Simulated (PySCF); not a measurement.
Input file:

```
{"job": {"kind": "nmr", "xc": "PBE0", "basis": "pcSseg-1"}, "charge": 0, "multiplicity": 1}
C      3.386434     0.440594     0.469725
N      3.423435    -0.819013    -0.204670
C      2.367062    -1.395432    -0.591105
C      1.032785    -0.941688    -0.445363
C     -0.077134    -0.492602    -0.291689
C     -1.389062     0.026047    -0.103915
Si    -1.463808     1.557978     1.014760
C     -2.352546    -0.111399    -1.272667
C     -2.531486    -0.959681    -0.067712
F     -2.262110    -2.290005    -0.168183
H      2.377183     0.843828     0.625046
H      3.883701     0.317534     1.433315
H      3.976799     1.148894    -0.114328
H      2.488309    -2.350511    -1.094524
H     -0.898481     1.200657     2.313796
H     -2.872076     1.939427     1.136785
H     -0.690573     2.616013     0.366489
H     -1.980662    -0.597780    -2.162900
H     -3.061288     0.681669    -1.457158
H     -3.361630    -0.803850     0.611262
```

Command:

```sh
OMP_NUM_THREADS=1 python probes_run.py task.json out
```

Geometry: GFN2-xTB.

These are results of PySCF 2.14.0, PBE0/pcSseg-1, SCF density, gas phase, non-relativistic, not measurements.

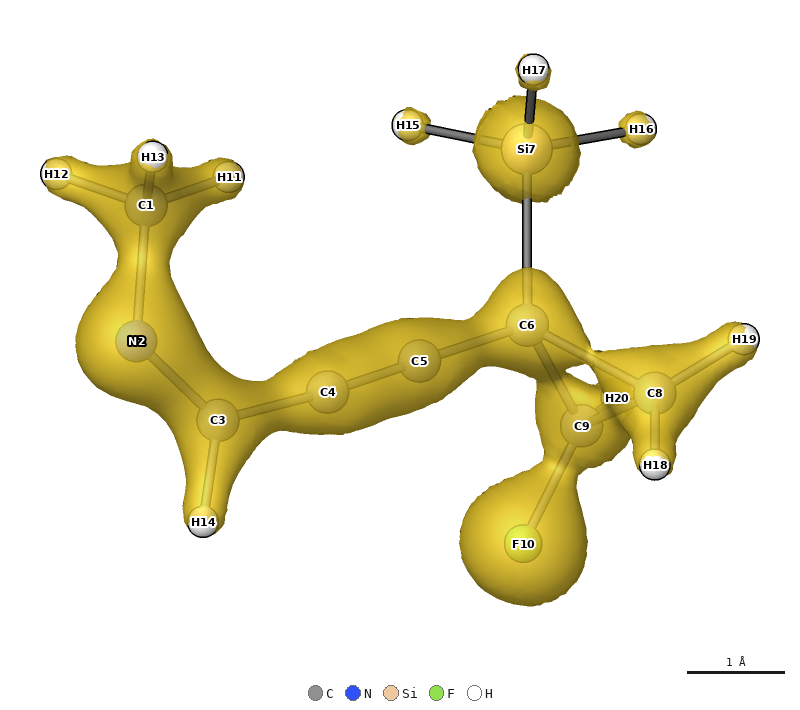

C$_{7}$H$_{10}$FNSi. Isosurface of the electron density at 1.5 e/Å³ (yellow), seen at a tilt.

**Which contacts does the surface bridge?**

At this value the surface falls into five separate pieces. It bridges the sampled C–C (1.21 Å), C–N (1.26 Å) and C–F (1.36 Å) contacts, where the density stays above the isovalue. It is pinched off along the sampled C–Si (1.90 Å) contacts. On the grid the lowest density along these lines, outside the cores, is 2.7 e/Å³ (C–C, 1.21 Å), 2.6 e/Å³ (C–N, 1.26 Å), 1.7 e/Å³ (C–F, 1.36 Å) and 0.76 e/Å³ (C–Si, 1.90 Å).

Run time: the PBE0/pcSseg-1 NMR shielding run behind this (20 atoms in its input) took 1.9 min (wall time) on one thread of Arm Neoverse N1, with a peak memory of 0.99 GiB. The host was shared with other jobs, which can slow a run.
